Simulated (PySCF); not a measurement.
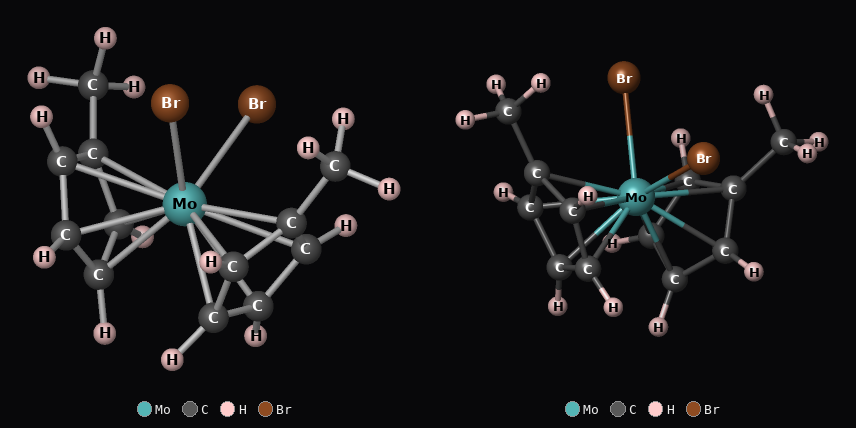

The picture comes from a calculation with PySCF.

The same structure drawn twice, from different directions.

Charge 0, singlet.

Identify the structure.

It has 29 atoms: 12 carbon, 14 hydrogen, 2 bromine and 1 molybdenum (C₁₂H₁₄Br₂Mo). SMILES: `C[c-]12->[Mo+2]3456789([Br])([Br])(<-[cH]([cH]->3[cH]->41)[cH]->52)<-[cH]1[cH]->6[cH]->7[c-]->8(C)[cH]->91`. Coordination, clear cases only: 2 C tetrahedral.

Timing: a run of the PBE0-D3(BJ)/def2-SVP geometry optimisation behind this (29 atoms in its input) took 24 min of wall time on 2 threads of AMD EPYC 9R45, with a peak memory of 3.8 GiB. The host was shared, so the time is rough.
